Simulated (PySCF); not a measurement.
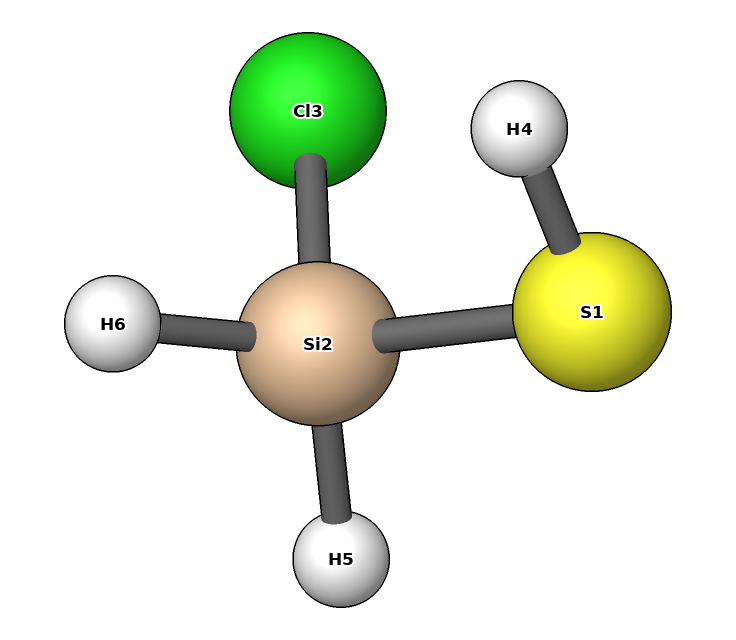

The thickness of each stick grows with its Mayer bond order. The computed structure is the end point of a PBE0-D3(BJ)/def2-TZVP optimisation. No frequency run is at hand to confirm it as a minimum. Level of theory: PBE0/pcSseg-2 (PySCF 2.14.0).

List the Mayer bond orders of S1–Si2, S1–H4, Si2–Cl3, Si2–H5, Si2–H6.

```csv
bond,Mayer order,length (Å)
S1–Si2,1.08,2.120
S1–H4,1.00,1.344
Si2–Cl3,1.01,2.053
Si2–H5,0.93,1.478
Si2–H6,0.91,1.478
```

Run time: the PBE0/pcSseg-2 NMR shielding run behind this (6 atoms in its input) took 18 s on one thread of Arm Neoverse N1, with a peak memory of 0.74 GiB. The host was shared with other jobs.
